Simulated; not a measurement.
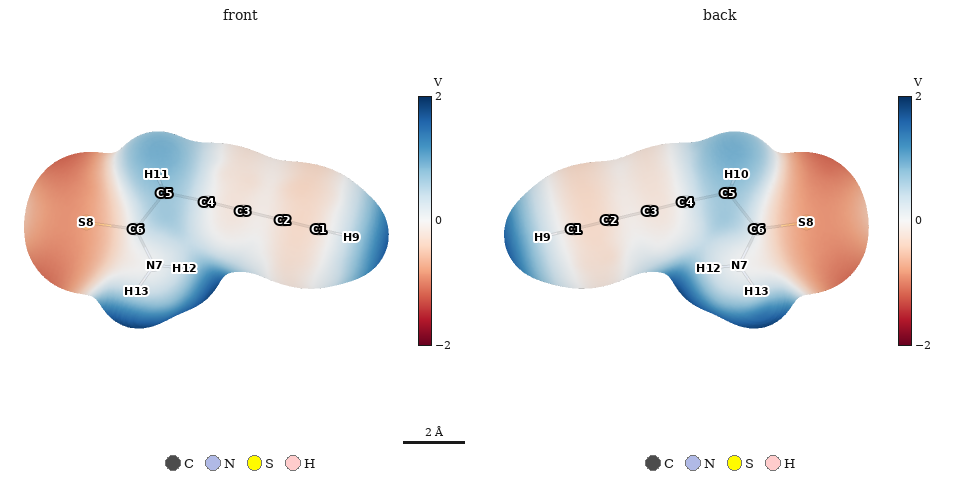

*C₆H₅NS (SMILES C#CC#CCC(N)=S). The molecular electrostatic potential painted on the density surface at 0.001 e/bohr³, seen from the front and from behind; red is negative and blue positive.*

Geometry: r2SCAN-D4/def2-SVP.

The calculation used an electronic-structure code, isolated molecule in a Gaussian basis; Kohn-Sham density functional theory, functional PBE0.

```yaml
atoms:
  - { symbol: C, position_ang: [-0.1113, 1.5879, 3.8639] }
  - { symbol: C, position_ang: [0.4188, 1.5311, 2.7637] }
  - { symbol: C, position_ang: [1.0063, 1.4646, 1.5344] }
  - { symbol: C, position_ang: [1.5410, 1.4099, 0.4320] }
  - { symbol: C, position_ang: [2.1309, 1.3109, -0.8890] }
  - { symbol: C, position_ang: [1.3772, 0.4470, -1.9107] }
  - { symbol: N, position_ang: [0.2480, -0.1161, -1.4604] }
  - { symbol: S, position_ang: [1.9628, 0.2606, -3.4426] }
  - { symbol: H, position_ang: [-0.5732, 1.6408, 4.8325] }
  - { symbol: H, position_ang: [3.1568, 0.9085, -0.8242] }
  - { symbol: H, position_ang: [2.2421, 2.3134, -1.3378] }
  - { symbol: H, position_ang: [-0.0706, 0.0292, -0.5057] }
  - { symbol: H, position_ang: [-0.2905, -0.6973, -2.0934] }
```

### Describe the electrostatic potential map.

The most negative region (about −1.1 V) lies over S8, the most positive (about +1.8 V) over H12 and H13.

Time and hardware: the run behind this (13 atoms in its input) needed 12 s on 2 threads of Intel Xeon at 2.7 GHz. Command: `dft run input.yaml --threads 2 --pin off --max-ram 5220MiB --events-out events.jsonl --progress --plain --runs-dir runs`. The host was shared, so the time is rough. The program was a development build.
